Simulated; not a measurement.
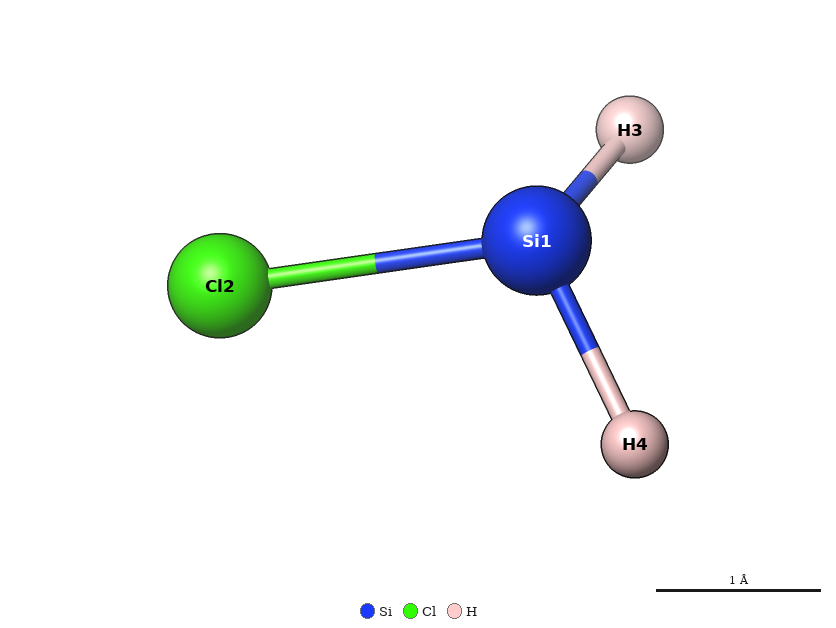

(Drawn from a calculation with the program.)

Orthographic view. Depth is shown by fading: the farther an atom, the more it takes the colour of the background. State: neutral, doublet. Geometry: atoms displaced at random (about 0.05 Å) from a stationary point of GFN2-xTB.

Give the geometry as a Z-matrix, atoms in numerical order, with these reference atoms: 2 to 1; 3 to 1, 2; 4 to 1, 3, 2.

```
Si 
Cl   1   1.988
H    1   1.324   2   111.1
H    1   1.397   3   112.2   2   121.8
```

Cost: the CCSD(T)/def2-TZVPP run behind this (4 atoms in its input) took 22 s of wall time on 4 threads (processor not recorded). The program was a development build.
